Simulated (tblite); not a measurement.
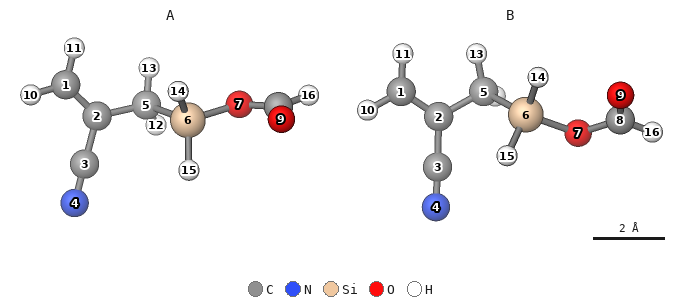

Two geometries of C$_{5}$H$_{7}$NO$_{2}$Si, drawn at one scale. One is the start of a relaxation, the other its converged end. The picture is a ball-and-stick view, seen at a tilt.

Method: GFN2-xTB geometry optimisation, gas phase in tblite 0.8.0. 

Which geometry has the lower energy?

Structure A is the relaxed one. The atom that moves furthest after the best rigid fit is H16 (1.06 Å). By element the largest moves are H 1.06 Å, O 0.82 Å, N 0.62 Å, C 0.43 Å, Si 0.17 Å. Among the contacts that change: O7–C8 1.410 → 1.311 Å, Si6–O7 1.740 → 1.672 Å, C8–O9 1.259 → 1.192 Å, C5–Si6 1.851 → 1.905 Å. Bond angles that change, for instance: C5–Si6–O7 112.6° → 100.7°, C1–C2–C5 118.2° → 124.9°, O7–C8–H16 116.1° → 111.0°. Among other motions, groups turn about C5–Si6 by about 55°, Si6–O7 by about 40°, C2–C5 by about 20°. After 136 geometry steps the energy has fallen by 84.3 kJ/mol. The run took 1 s on 1 thread of Arm Neoverse V1 (shared host).
